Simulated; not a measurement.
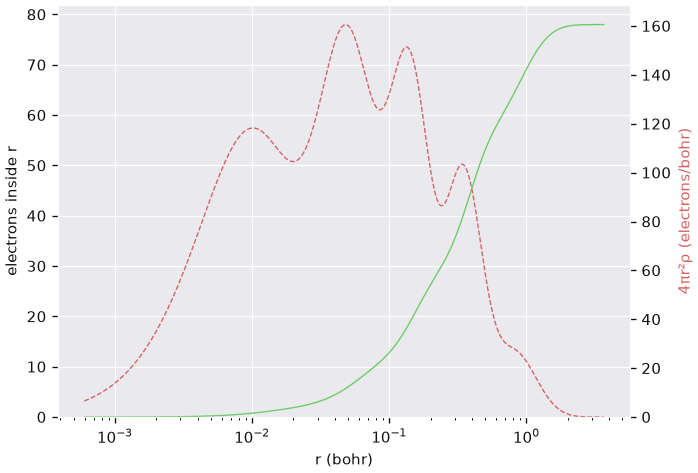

The Po⁶⁺ ion; electrons: [Xe] 4f14 5d10. All numbers are computed, not measured: scalar-relativistic Kohn-Sham, r2SCAN, spin-unpolarised, spherical densities, finite nucleus (the in-house radial solver).

The plot shows the number of electrons inside radius r (solid) and the radial density 4πr²ρ (dashed).

Question: Read the plot.

Answer: The count levels off at 78 electrons. Half of them lie within 0.335 bohr, 90 % within 1.05 bohr and 99 % within 1.76 bohr. The radial density has minima at 0.0199, 0.0852 and 0.241 bohr, where the count stands at 1.9, 10.9 and 30.0; these part the shells that the density resolves.

Time and hardware: the run behind this took 0.11 s of wall time on one thread (processor not recorded).
